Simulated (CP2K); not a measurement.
# One shape, several levels: C4H5FO (SMILES FC1C=CCO1)

Wanted: a comparison of 3 runs (GFN2-xTB, MNDOD, GFN1-xTB) of C4H5FO. 

The results are computed with CP2K 2026.2.

3 further runs of the same task are left out: 3 set aside as unsound or not needed.

## Step 1: The molecule

C4H5FO has 11 atoms, charge 0, and is taken as a singlet. As SMILES, `FC1C=CCO1`. The shape comes from a force field and isn't a relaxed structure. This is one conformer, not always the lowest.

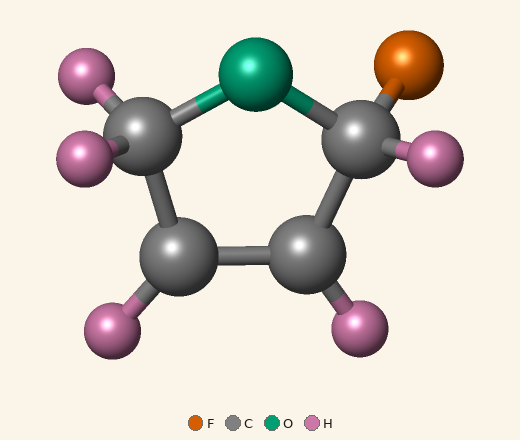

The structure, seen from a chosen angle (fluorine orange, carbon grey, oxygen teal, hydrogen pink).

## Step 2: Energy and forces at GFN2-xTB (run 1)

qs.inp

```
&FORCE_EVAL
  METHOD QS
  &DFT
    &QS
      METHOD XTB
      EPS_DEFAULT 1.0E-10
      &XTB
        GFN_TYPE TBLITE
        &TBLITE
          METHOD GFN2
        &END TBLITE
        CHECK_ATOMIC_CHARGES F
      &END XTB
    &END QS
    &POISSON
      PERIODIC NONE
      POISSON_SOLVER ANALYTIC
    &END POISSON
    &SCF
      SCF_GUESS ATOMIC
      EPS_SCF 1.0E-06
      MAX_SCF 150
      ADDED_MOS 2
      &DIAGONALIZATION
        ALGORITHM STANDARD
      &END DIAGONALIZATION
      &MIXING
        METHOD DIRECT_P_MIXING
        ALPHA 0.4
      &END MIXING
    &END SCF
    &PRINT
      &MOMENTS
        PERIODIC F
        REFERENCE COM
        MAX_MOMENT 1
      &END MOMENTS
      &MO ON
        ENERGIES T
        OCCUPATION_NUMBERS T
        NDIGITS 6
        &EACH
          QS_SCF 0
        &END EACH
        ADD_LAST NUMERIC
      &END MO
      &HIRSHFELD OFF
      &END HIRSHFELD
    &END PRINT
  &END DFT
  &SUBSYS
    &CELL
      ABC 10.5 11.7 11.7
      PERIODIC NONE
    &END CELL
    &COORD
      SCALED T
      F    0.38085238   0.39982479   0.34130342
      C    0.48688095   0.41309829   0.39859402
      C    0.46179524   0.41247436   0.52234615
      C    0.49499524   0.51652564   0.56638889
      C    0.52715714   0.59324359   0.47190171
      O    0.53910000   0.52515812   0.37308974
      H    0.55579524   0.34714103   0.37050855
      H    0.43623333   0.33999573   0.56982479
      H    0.47791905   0.54171368   0.65869658
      H    0.61914762   0.63420085   0.49284188
      H    0.45443333   0.66000427   0.45953419
    &END COORD
  &END SUBSYS
  &PRINT
    &FORCES ON
    &END FORCES
  &END PRINT
&END FORCE_EVAL

&GLOBAL
  PROJECT qs
  RUN_TYPE ENERGY_FORCE
  PRINT_LEVEL MEDIUM
&END GLOBAL
```

On the command line:

```sh
$ OMP_NUM_THREADS=1 cp2k.psmp qs.inp > qs.out
```

Log:

```text
CP2K| version string:                                       CP2K version 2026.2
[...]
 GLOBAL| Method name                                                        CP2K
[...]
 GLOBAL| Run type                                                   ENERGY_FORCE
[...]
                             - Atoms:                                         11
[...]
                             - Spherical basis functions:                     29
[...]
 Number of electrons:                                                         34
[...]
  *** SCF run converged in    13 steps ***
[...]
  Fermi energy:                                                -0.28410112212530
[...]
 TB_DIPOLE| Moment [Debye]          0.80707579       0.31406277       2.50970104
 TB_DIPOLE| Derivative [a.u.]       0.00000000       0.00000000       0.00000000
[...]
 ENERGY| Total FORCE_EVAL ( QS ) energy [hartree]            -19.871287376498234
 FORCES| Atomic forces [hartree/bohr]
 FORCES|   Atom     x               y               z               |f|
 FORCES|      1 -3.69206510E-02 -7.96917127E-03 -2.79651487E-02   4.69967202E-02
 FORCES|      2  4.33467872E-02  2.33103156E-02  2.11311932E-03   4.92623593E-02
 FORCES|      3  2.68180346E-02  5.06849560E-02  3.24805081E-02   6.59026187E-02
 FORCES|      4 -3.96246489E-02 -4.46031833E-02  2.12085174E-02   6.33194912E-02
 FORCES|      5  1.38820115E-02  1.85160316E-02  1.77248024E-03   2.32098117E-02
 FORCES|      6 -7.45143744E-03 -2.42182857E-02  8.62295439E-03   2.67657360E-02
 FORCES|      7 -2.56653712E-03  2.05327501E-03 -2.72087817E-03   4.26687579E-03
 FORCES|      8 -6.68983657E-03 -1.46163919E-02  5.57537051E-03   1.70140408E-02
 FORCES|      9  9.60697945E-03 -5.09646362E-03 -3.23669913E-02   3.41451332E-02
 FORCES|     10 -2.22606092E-03  1.96617868E-03 -8.96507618E-03   9.44424676E-03
 FORCES|     11  1.82535933E-03 -2.72610410E-05  2.45144455E-04   1.84194887E-03
 FORCES| Sum     4.87890978E-17  6.49166051E-17 -1.24520620E-16
 FORCES| Total atomic force                                       1.48660440E-16
[...]
```

Run time: 0.26 s. Hardware: 1 thread of Arm Neoverse V1, shared host.

## Step 3: Energy and forces at MNDOD (run 2)

mol.inp

```
&GLOBAL
    PROJECT_NAME mol
    RUN_TYPE ENERGY_FORCE
    PRINT_LEVEL MEDIUM
&END GLOBAL

&FORCE_EVAL
    METHOD QS
    &DFT
        CHARGE 0
        MULTIPLICITY 1
        &QS
            METHOD MNDOD
            EPS_DEFAULT 1.0E-14
            &SE
                &COULOMB
                    CUTOFF [angstrom] 50
                    RC_RANGE [angstrom] 0
                &END COULOMB
                &EXCHANGE
                    CUTOFF [angstrom] 50
                    RC_RANGE [angstrom] 0
                &END EXCHANGE
            &END SE
        &END QS
        &POISSON
            PERIODIC NONE
            POISSON_SOLVER ANALYTIC
        &END POISSON
        &SCF
            SCF_GUESS ATOMIC
            EPS_SCF 1.0E-07
            MAX_SCF 150
            ADDED_MOS 4
            &DIAGONALIZATION
                ALGORITHM STANDARD
            &END DIAGONALIZATION
            &MIXING
                METHOD DIRECT_P_MIXING
                ALPHA 0.4
            &END MIXING
        &END SCF
        &PRINT
            &MOMENTS
                PERIODIC F
                REFERENCE COM
                MAX_MOMENT 1
            &END MOMENTS
            &MO ON
                ENERGIES T
                OCCUPATION_NUMBERS T
                NDIGITS 6
                &EACH
                    QS_SCF 0
                &END EACH
                ADD_LAST NUMERIC
            &END MO
            &HIRSHFELD OFF
            &END HIRSHFELD
        &END PRINT
    &END DFT
    &SUBSYS
        &CELL
            ABC [angstrom] 18.5 19.7 19.7
            PERIODIC NONE
        &END CELL
        &COORD
            F      7.998950     8.677950     7.993250
            C      9.112250     8.833250     8.663550
            C      8.848850     8.825950    10.111450
            C      9.197450    10.043350    10.626750
            C      9.535150    10.940950     9.521250
            O      9.660550    10.144350     8.365150
            H      9.835850     8.061550     8.334950
            H      8.580450     7.977950    10.666950
            H      9.018150    10.338050    11.706750
            H     10.501050    11.420150     9.766250
            H      8.771550    11.722050     9.376550
        &END COORD
    &END SUBSYS
    &PRINT
        &FORCES ON
        &END FORCES
    &END PRINT
&END FORCE_EVAL
```

On the command line:

```sh
$ OMP_NUM_THREADS=1 cp2k.psmp -i mol.inp > mol.out 2>&1
```

Log:

```text
CP2K| version string:                                       CP2K version 2026.2
[...]
 GLOBAL| Method name                                                        CP2K
[...]
 GLOBAL| Run type                                                   ENERGY_FORCE
[...]
                             - Atoms:                                         11
[...]
                             - Spherical basis functions:                     29
[...]
 Number of electrons:                                                         34
[...]
     1 P_Mix/Diag. 0.40E+00    0.0     0.82712100       -41.5505517076 -4.16E+01
[...]
    20 DIIS/Diag.  0.71E-07    0.0     0.00000007       -50.8296856929  9.95E-14
  *** SCF run converged in    20 steps ***
  Core-core repulsion energy [eV]:                           3112.29260866532150
  Core Hamiltonian energy [eV]:                             -2242.72185431418666
  Two-electron integral energy [eV]:                        -4505.43368609819936
  Electronic energy [eV]:                                   -4495.43869736328634
  Total energy [eV]:                                        -1383.14608869796461
  Atomic reference energy [eV]:                              1380.42670798966196
  Heat of formation [kcal/mol]:                               -62.71041386549198
[...]
 ENERGY| Total FORCE_EVAL ( QS ) energy [hartree]            -50.829685692913117
 FORCES| Atomic forces [hartree/bohr]
 FORCES|   Atom     x               y               z               |f|
 FORCES|      1 -5.80668751E-02 -2.83086054E-03 -4.97679649E-02   7.65285966E-02
 FORCES|      2  4.66386669E-02  1.86650343E-02 -2.33545594E-02   5.53984133E-02
 FORCES|      3  2.72648316E-02  3.21827948E-02  6.14486596E-02   7.45321480E-02
 FORCES|      4 -4.93151279E-02 -3.57646243E-02  6.06801232E-02   8.59835306E-02
 FORCES|      5  2.40419553E-02  2.65455720E-02 -1.52573461E-02   3.89290331E-02
 FORCES|      6 -1.26543871E-02 -2.11350052E-02 -2.62948541E-04   2.46351598E-02
 FORCES|      7  1.69544952E-02 -1.02189556E-02 -3.39967299E-03   2.00858094E-02
 FORCES|      8 -1.22541260E-02 -2.48173827E-02  1.26228871E-02   3.04204433E-02
 FORCES|      9  1.38453234E-02 -5.17931481E-03 -3.40220648E-02   3.70947324E-02
 FORCES|     10  1.11323691E-02  1.06761335E-02 -5.73773898E-03   1.64569474E-02
 FORCES|     11 -7.58712540E-03  1.18766086E-02 -2.94937419E-03   1.43985108E-02
 FORCES| Sum    -3.06699111E-15 -1.11022302E-16  2.92821323E-15
 FORCES| Total atomic force                                       4.24183841E-15
[...]
```

It took 0.26 s on 1 thread of Arm Neoverse V1, shared host.

## Step 4: The energy at GFN1-xTB (run 3)

mol.inp

```
&FORCE_EVAL
  METHOD QUICKSTEP
  &DFT
    &QS
      METHOD XTB
      EPS_DEFAULT 1.0E-10
      &XTB
        GFN_TYPE 1
        CHECK_ATOMIC_CHARGES F
      &END
    &END
    &POISSON
      PERIODIC NONE
      POISSON_SOLVER ANALYTIC
    &END
    &SCF
      SCF_GUESS ATOMIC
      EPS_SCF 1.0E-06
      MAX_SCF 100
      ADDED_MOS 8
      &DIAGONALIZATION
        ALGORITHM STANDARD
      &END
      &MIXING
        METHOD BROYDEN_MIXING
        ALPHA 0.2
        NBUFFER 8
      &END
      &SMEAR ON
        METHOD FERMI_DIRAC
        ELECTRONIC_TEMPERATURE [K] 300
      &END
    &END
    &PRINT
      &MOMENTS
        PERIODIC F
        REFERENCE COM
        MAX_MOMENT 1
      &END
      &MO ON
        ENERGIES T
        OCCUPATION_NUMBERS T
        NDIGITS 6
        &EACH
          QS_SCF 0
        &END
        ADD_LAST NUMERIC
      &END
      &HIRSHFELD OFF
      &END
    &END
  &END
  &SUBSYS
    &CELL
      ABC 10.5 11.7 11.7
      PERIODIC NONE
    &END
    &COORD
      F      3.998950     4.677950     3.993250
      C      5.112250     4.833250     4.663550
      C      4.848850     4.825950     6.111450
      C      5.197450     6.043350     6.626750
      C      5.535150     6.940950     5.521250
      O      5.660550     6.144350     4.365150
      H      5.835850     4.061550     4.334950
      H      4.580450     3.977950     6.666950
      H      5.018150     6.338050     7.706750
      H      6.501050     7.420150     5.766250
      H      4.771550     7.722050     5.376550
    &END
  &END
&END

&GLOBAL
  PROJECT mol
  RUN_TYPE ENERGY
  PRINT_LEVEL MEDIUM
&END
```

On the command line:

```sh
$ OMP_NUM_THREADS=1 cp2k.psmp -i mol.inp -o mol.out
```

Log:

```text
CP2K| version string:                                       CP2K version 2026.2
[...]
 GLOBAL| Method name                                                        CP2K
[...]
 GLOBAL| Run type                                                         ENERGY
[...]
                             - Atoms:                                         11
[...]
                             - Spherical basis functions:                     34
[...]
 Number of electrons:                                                         34
[...]
     1 NoMix/Diag. 0.20E+00    0.0     0.76030550       -20.7864909614 -2.08E+01
[...]
    28 Broy./Diag. 0.20E+00    0.0     0.00000032       -20.9626373728  2.58E-07
  *** SCF run converged in    28 steps ***
[...]
  Fermi energy:                                                -0.31043892664192
[...]
 TB_DIPOLE| Moment [Debye]          0.83408272       0.07823701       2.85452870
 TB_DIPOLE| Derivative [a.u.]       0.00000000       0.00000000       0.00000000
[...]
 ENERGY| Total FORCE_EVAL ( QS ) energy [hartree]            -20.962637372792774
[...]
```

Run time: 0.34 s. Hardware: 1 thread of Arm Neoverse V1, shared host.

## Step 5: All runs side by side

| run | level | SCF convergence threshold | cell | energy (Eh) | dipole moment (D) | HOMO energy (eV) | LUMO energy (eV) | wall time |
| --- | --- | --- | --- | --- | --- | --- | --- | --- |
| 1 | GFN2-xTB | 1e-06 | (10.5, 11.7, 11.7) | -19.871287 | 2.65 | -11.22 | -6.85 | 0.26 s |
| 2 | MNDOD | 1e-07 | (18.5, 19.7, 19.7) | -50.829686 | 2.85 | -10.52 | 0.00 | 0.26 s |
| 3 | GFN1-xTB | 1e-06 | (10.5, 11.7, 11.7) | -20.962637 | 2.97 | -12.04 | -7.57 | 0.34 s |

## Step 6: What came out

| quantity | value |
| --- | --- |
| run 3: total energy | -20.96264 Eh |
| run 3: dipole moment (from atomic charges alone) | 2.97 D |
| run 3: HOMO energy | -12.04 eV |
| run 3: LUMO energy | -7.57 eV |
| run 3: HOMO–LUMO gap | 4.47 eV |
| run 3: dispersion energy | -8.85 kJ/mol |

What this shows: The dipole moment (its size) runs from 2.65 D (GFN2-xTB) to 2.97 D (GFN1-xTB). Some of these are taken from atomic charges alone. The HOMO–LUMO gap runs from 4.36 eV (GFN2-xTB) to 10.53 eV (MNDOD). Force-field and semi-empirical energies have zeros of their own, so their totals don't compare. All runs together took 0.86 s, the longest 0.34 s.
